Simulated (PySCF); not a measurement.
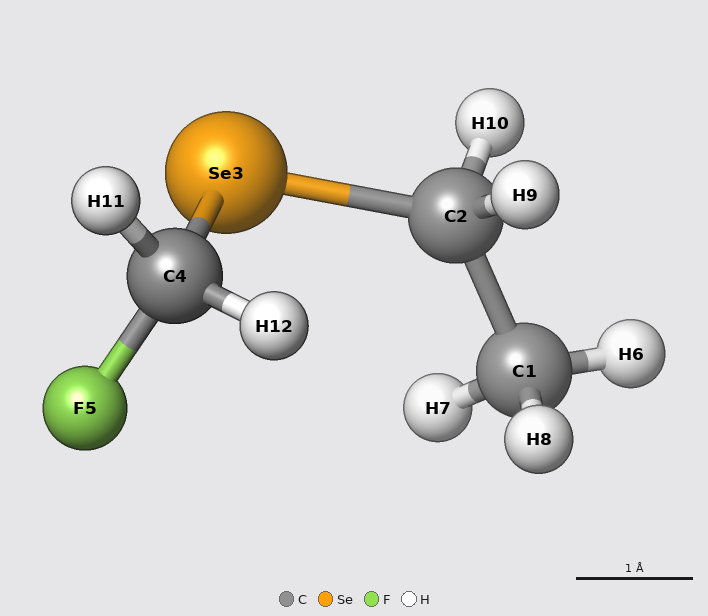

Atoms carry their numbers in the input. Geometry: a frame of a GFN2-xTB molecular-dynamics simulation, not a minimum.

Estimate the angles C2–C1–H6, C2–C1–H7, C2–C1–H8, C1–C2–Se3, C1–C2–H9, C1–C2–H10, Se3–C2–H9, Se3–C2–H10, C2–Se3–C4, Se3–C4–F5, Se3–C4–H11, Se3–C4–H12, F5–C4–H11, F5–C4–H12.

```csv
angle,degrees
C2–C1–H6,109.7
C2–C1–H7,100.2
C2–C1–H8,106.9
C1–C2–Se3,125.0
C1–C2–H9,99.6
C1–C2–H10,110.1
Se3–C2–H9,113.6
Se3–C2–H10,102.1
C2–Se3–C4,104.5
Se3–C4–F5,107.2
Se3–C4–H11,111.8
Se3–C4–H12,117.1
F5–C4–H11,108.3
F5–C4–H12,103.1
```

Run time: the PBE0/pcSseg-1 NMR shielding run behind this (12 atoms in its input) needed 32 s on one thread (processor not recorded).
